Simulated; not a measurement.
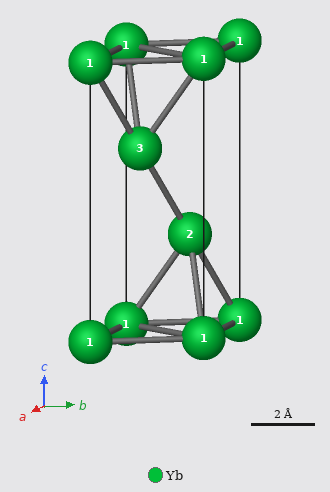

**Figure 1.** The structure as given in the input (ball-and-stick view of the cell of the calculation, seen slightly off an axis; atoms are numbered from 1 in the order of the input). An atom can appear more than once, as a periodic image. Near neighbours in the periodic cell (some may lie outside the picture): Yb has 12 Yb at 3.69 Å.

## Single-point calculation of Yb

Yb (3 atoms in the cell), computed with DFT, PBE, all-electron LAPW, no spin polarisation.

Figures and captions count atoms from 1; the log counts them from 0 in places.

### The input
```yaml
crystal:
  lattice:
    - [0.0, 2.6115853807, -2.6115853807]
    - [-2.6115853807, 0.0, 2.6115853807]
    - [5.2231707614, 5.2231707614, 5.2231707614]
  atoms:
    - { symbol: Yb, position: [0.0, 0.0, 0.0] }
    - { symbol: Yb, position: [0.333333333, 0.666666667, 0.333333333] }
    - { symbol: Yb, position: [0.666666667, 0.333333333, 0.666666667] }
kpoints:
  mp_grid: { grid: [11, 11, 4] }
scf:
  occupations: { method: gaussian, width: 0.3 }
hamiltonian:
  xc: pbe
  pseudopotentials: { kind: all_electron, lapw: { basis_error: 0.001 } }
output:
  forces: true
  stress: true
  eigenvalues: true
```

Run on 2 threads of Arm Neoverse V2, 24 GiB of memory available, shared host.

Run as:
```bash
dft run input.yaml --threads 2 --pin off --max-ram 6144MiB --backend cpu --events-out ev --progress --plain --runs-dir out
```

### The program's output
```
LAPW: plane waves up to 7.054 Å⁻¹, error target 1.0e-3 eV per atom; small_component_spin mean_spin; Yb in spheres of 1.847 Å, 34 of its electrons in bands, Dirac shells [] (how accurate: hamiltonian.pseudopotentials.lapw.basis_error, Limitations)
Engine: dft, aarch64-unknown-linux-gnu
Pseudopotentials: kind: all_electron
Pseudopotential: Yb, LAPW, valence charge 34, lapw/all_electron/scalar/gaussian/Yb, Koelling and Harmon's equation, gaussian nucleus
Functional definition: PBE
  parameter kappa = 0.804
  parameter beta = 0.06672455060314922
  exchange = pbe_x(kappa = kappa, mu = beta*pi^2/3)
  correlation = pbe_c(beta = beta)
Crystal: 3 atoms, lattice volume = 106.872 Å³
Basis set: ecut = 189.56870311158153 eV, 591 PW (Γ), exchange–correlation at level 2
Bands: 62, of which v1, the nominal top of the filled ones, is band 51 counted from 1 (50 counted from 0)
Symmetry: 36 space group operations
Space group: Fm-3m (ITA 225), of the structure as read, at distance tolerance 4.7e-5 Å
k-points: 58 of 484
Non-local potential: Yb, projectors of the file, none
Initial density: superposition of atomic densities (chi_scale 0.1, normalization cell)
Initial wavefunctions: plane waves of lowest kinetic energy (no species holds an atomic orbital)
Functional: x = pbe(κ = 0.804, μ = 0.2195149727645171), c = pbe(β = 0.06672455060314922)
iter 1 solved again at ethr=1.90e-3 eV; its pass at ethr=1.00e-1 eV (dr2=1.93e0 eV) is discarded
SCF iter   1: F=—  HF=-1147637.678308 eV  |F-HF|=—  |Δ(HF+E_count)|=         —  Δρ=4.39e-2  dr2=1.94e0  ethr=1.90e-3  ⟨swp⟩=2.0  Hψ=22157  notcnv=0
preconditioner: auto → Kerker (q_TF=auto, 2.707 Å⁻¹)  [metal: Δε(μ)=0.001 eV  Ē_g=8.690 eV  σ=0.300 eV  W_gap=0.00  n_scr=36 (ndim 8)  ℏωp=29.2 eV  f_vac=0.002  D(μ)=46.19/eV (n_scr^D=1248)]
SCF iter   2: F=—  HF=-1147801.106910 eV  |F-HF|=—  |Δ(HF+E_count)|=    1.63e2  Δρ=2.57e-2  dr2=5.37e-1  ethr=1.90e-3  ⟨swp⟩=3.0  Hψ=11363  notcnv=0
SCF iter   3: F=—  HF=-1147689.482456 eV  |F-HF|=—  |Δ(HF+E_count)|=    1.12e2  Δρ=1.67e-2  dr2=2.09e-1  ethr=5.27e-4  ⟨swp⟩=3.0  Hψ=11226  notcnv=0
SCF iter   4: F=—  HF=-1147632.397219 eV  |F-HF|=—  |Δ(HF+E_count)|=    5.71e1  Δρ=7.91e-3  dr2=4.04e-2  ethr=2.05e-4  ⟨swp⟩=3.0  Hψ=13370  notcnv=0
SCF iter   5: F=—  HF=-1147631.970111 eV  |F-HF|=—  |Δ(HF+E_count)|=   4.27e-1  Δρ=6.88e-3  dr2=3.21e-2  ethr=3.96e-5  ⟨swp⟩=2.4  Hψ=11274  notcnv=0
SCF iter   6: F=—  HF=-1147632.191620 eV  |F-HF|=—  |Δ(HF+E_count)|=   2.22e-1  Δρ=2.41e-2  dr2=6.00e-1  ethr=3.14e-5  ⟨swp⟩=3.0  Hψ=12907  notcnv=0  recentre
SCF iter   7: F=—  HF=-1147630.597492 eV  |F-HF|=—  |Δ(HF+E_count)|=    1.59e0  Δρ=1.54e-2  dr2=2.67e-1  ethr=3.14e-5  ⟨swp⟩=2.9  Hψ=10597  notcnv=0
SCF iter   8: F=—  HF=-1147629.631470 eV  |F-HF|=—  |Δ(HF+E_count)|=   9.66e-1  Δρ=2.74e-3  dr2=6.38e-3  ethr=3.14e-5  ⟨swp⟩=3.0  Hψ=10709  notcnv=0
SCF iter   9: F=—  HF=-1147629.626996 eV  |F-HF|=—  |Δ(HF+E_count)|=   4.47e-3  Δρ=2.30e-3  dr2=4.61e-3  ethr=6.25e-6  ⟨swp⟩=2.0  Hψ=11069  notcnv=0
SCF iter  10: F=—  HF=-1147629.598029 eV  |F-HF|=—  |Δ(HF+E_count)|=   2.90e-2  Δρ=1.43e-3  dr2=2.72e-3  ethr=4.52e-6  ⟨swp⟩=2.8  Hψ=11119  notcnv=0
SCF iter  11: F=—  HF=-1147629.617447 eV  |F-HF|=—  |Δ(HF+E_count)|=   1.94e-2  Δρ=2.29e-3  dr2=5.51e-3  ethr=2.66e-6  ⟨swp⟩=2.0  Hψ=10418  notcnv=0  recentre
iter 12 solved again at ethr=6.11e-8 eV; its pass at ethr=2.66e-6 eV (dr2=6.23e-5 eV) is discarded
SCF iter  12: F=—  HF=-1147629.587111 eV  |F-HF|=—  |Δ(HF+E_count)|=   3.03e-2  Δρ=2.72e-4  dr2=6.23e-5  ethr=6.11e-8  ⟨swp⟩=2.0  Hψ=17812  notcnv=0
SCF iter  13: F=—  HF=-1147629.586636 eV  |F-HF|=—  |Δ(HF+E_count)|=   4.75e-4  Δρ=1.68e-4  dr2=3.55e-5  ethr=6.11e-8  ⟨swp⟩=2.8  Hψ=11315  notcnv=0
SCF iter  14: F=—  HF=-1147629.586560 eV  |F-HF|=—  |Δ(HF+E_count)|=   7.55e-5  Δρ=1.17e-4  dr2=1.58e-5  ethr=3.48e-8  ⟨swp⟩=2.0  Hψ=11249  notcnv=0
SCF iter  15: F=—  HF=-1147629.586481 eV  |F-HF|=—  |Δ(HF+E_count)|=   7.96e-5  Δρ=2.25e-5  dr2=6.17e-7  ethr=1.55e-8  ⟨swp⟩=2.0  Hψ=11249  notcnv=0
SCF iter  16: F=-1147629.586478 eV  HF=-1147629.586478 eV  |F-HF|=1.40e-9  |Δ(HF+E_count)|=   2.81e-6  Δρ=2.65e-6  dr2=1.20e-8  ethr=6.05e-10  ⟨swp⟩=2.0  Hψ=11249  notcnv=0
SCF 1 converged in 16 iterations: F = -1147629.586478 eV  dr2 = 1.20e-8
```

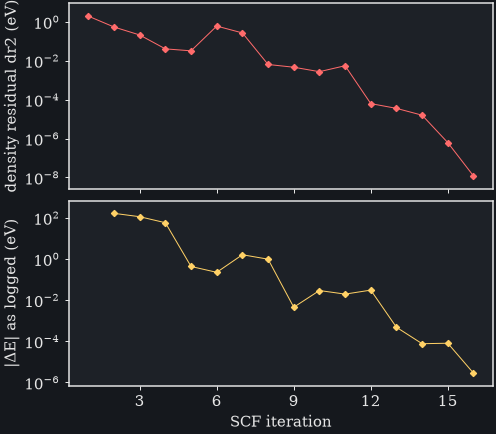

**Figure 2.** Convergence of the self-consistent field: density residual dr2 and size of the energy change against the SCF iteration. The residual falls unevenly and jumps up by a factor of two or more 2 times on the way down.

```
SCF converged after 16 iterations
Free energy (F): -1147629.586478 eV
Harris-Foulkes:  -1147629.586478 eV  (|F-HF|=1.40e-9)
Internal energy: -1147629.272336 eV  (E = F + TS)
E sigma→0 (E₀):  -1147629.429407 eV
Entropy (-TS):   -0.314142 eV (-104.714 meV/atom)
Fermi energy:    11.993983 eV
--- Per-component energies (eV) ---
  E_band       = -4815.979983
  E_kinetic    = 1269026.104794
  E_xc         = -24007.598702
  E_electrostatic = -2392647.778429  (all electrons and nuclei)
  E_smearing   = -0.314142  (= −TS)
  E_closure    = 0.000000  (closes the sum)
  E_atoms      = -1147624.332629  (free atoms, spherical and without spin; not in F)
  Σ components = -1147629.586478   (vs F -1147629.586478, Δ=0.00e0)
  Basis errors (estimates in eV, not in F): energy 3.1e-5 per atom: plane waves 1.8e-5 (9.0e-6 summed), levels above the bands 6.9e-116, relativity 5.2e-8, radial functions 1.4e-5, core shells 3.5e-9; eigenvalues (radial functions only) 3.7e-7; not estimated: angular momenta, meshes, grids; target (lapw.basis_error) 1.0e-3; muffin-tin radii Yb 1.847 Å
--- Forces (eV/Å), atoms counted from 1 ---
  atom   1  Yb     0.00000000     0.00000000     0.00000000
  atom   2  Yb     0.00000000     0.00000000     0.00000000
  atom   3  Yb     0.00000000    -0.00000000     0.00000000
  max |Σ_I F_I| component: 3.68e-27 eV/Å
--- Stress (GPa, compression-positive) ---
        0.099049       0.009295       0.009295
        0.009295       0.099049       0.009295
        0.009295       0.009295       0.099049
  P = ⅓ Tr σ = 0.0990 GPa (0.990 kbar)
--- Band table (eV; the first three rows and the last of 58) ---
  k-point 0: bands = ["-163.4150", "-163.4150", "-163.4150", "-163.4150", "-163.4150", "-163.4150", "-163.4149", "-163.4149", "-163.4149", "-163.4049", "-163.4049", "-163.4049", "-163.4049", "-163.4049", "-163.4049", "-39.7264", "-39.7136", "-39.7136", "-12.1868", "-12.1868", "-11.9578", "-11.9578", "-11.9578", "-11.9578", "-11.9220", "-11.9220", "-11.9220", "6.7835", "8.9820", "8.9820", "11.3430", "11.3730", "11.3730", "11.4074", "11.4074", "11.4308", "11.4308", "11.4308", "11.4401", "11.4401", "11.4401", "11.4401", "11.4904", "11.4904", "11.4904", "11.4904", "11.5278", "11.5278", "11.5278", "11.5305", "11.5305", "12.9610", "12.9610", "14.8388", "14.8388", "14.8388", "14.8810", "14.8810", "14.8810", "14.8810", "16.9832", "16.9832"]
  k-point 1: bands = ["-163.4150", "-163.4150", "-163.4150", "-163.4150", "-163.4150", "-163.4150", "-163.4149", "-163.4149", "-163.4149", "-163.4049", "-163.4049", "-163.4049", "-163.4049", "-163.4049", "-163.4049", "-39.7253", "-39.7179", "-39.7104", "-12.2490", "-12.1004", "-11.9665", "-11.9665", "-11.9463", "-11.9459", "-11.9459", "-11.9252", "-11.9252", "6.9462", "8.1317", "9.7619", "11.3449", "11.3621", "11.3714", "11.4113", "11.4165", "11.4268", "11.4268", "11.4280", "11.4347", "11.4347", "11.4534", "11.4534", "11.4801", "11.4801", "11.5052", "11.5052", "11.5189", "11.5189", "11.5280", "11.5296", "11.5311", "12.5353", "13.5060", "14.6197", "14.6908", "14.6908", "14.9217", "14.9217", "15.0786", "15.0786", "16.8822", "16.8822"]
  k-point 2: bands = ["-163.4150", "-163.4150", "-163.4150", "-163.4150", "-163.4150", "-163.4150", "-163.4149", "-163.4149", "-163.4149", "-163.4049", "-163.4049", "-163.4049", "-163.4049", "-163.4049", "-163.4049", "-39.7222", "-39.7222", "-39.7093", "-12.2715", "-12.0121", "-12.0121", "-11.9696", "-11.9696", "-11.9340", "-11.9340", "-11.9340", "-11.9340", "7.4155", "7.4155", "10.1146", "11.3512", "11.3512", "11.3653", "11.4205", "11.4205", "11.4220", "11.4220", "11.4229", "11.4451", "11.4451", "11.4451", "11.4451", "11.4975", "11.4975", "11.4975", "11.4975", "11.5112", "11.5112", "11.5287", "11.5287", "11.5313", "12.3495", "14.1018", "14.1018", "14.6178", "14.6178", "15.0826", "15.0826", "15.0826", "15.0826", "16.7430", "16.7430"]
  k-point 57: bands = ["-163.4150", "-163.4150", "-163.4150", "-163.4150", "-163.4150", "-163.4150", "-163.4149", "-163.4149", "-163.4149", "-163.4049", "-163.4049", "-163.4049", "-163.4049", "-163.4049", "-163.4049", "-39.7060", "-39.7047", "-39.7047", "-12.2156", "-12.1859", "-12.1859", "-12.1132", "-12.1132", "-12.0740", "-12.0275", "-12.0275", "-12.0041", "11.1324", "11.3083", "11.3083", "11.3727", "11.3894", "11.3894", "11.4296", "11.4313", "11.4327", "11.4327", "11.4372", "11.4372", "11.4488", "11.4541", "11.4541", "11.4586", "11.4586", "11.4769", "11.5016", "11.5016", "11.5082", "11.6226", "11.7590", "11.7590", "12.0565", "12.2880", "12.2880", "13.0338", "13.0338", "13.4657", "15.4441", "15.4844", "15.4844", "17.6297", "17.7736"]
```

### Results in brief

| quantity | value |
| --- | --- |
| outcome | converged |
| space group (tolerance 0.01 Å) | Fm-3m (225) |
| electrons in bands (core shells apart) | 102 |
| free energy | −1147629.5865 eV |
| Fermi energy | 11.994 eV |
| pressure | 0.10 GPa |
| largest force (length of the vector) | under 0.001 eV/Å |
| wall time | 43 s (CPU time 85 s) |
| peak memory | 0.63 GiB |

### Remarks

Settings chosen away from the usual ones: scf.occupations.method = "gaussian", scf.occupations.width = 0.3. These settings are looser than, or depart from, a standard set-up, so the numbers are not reference values for this system.
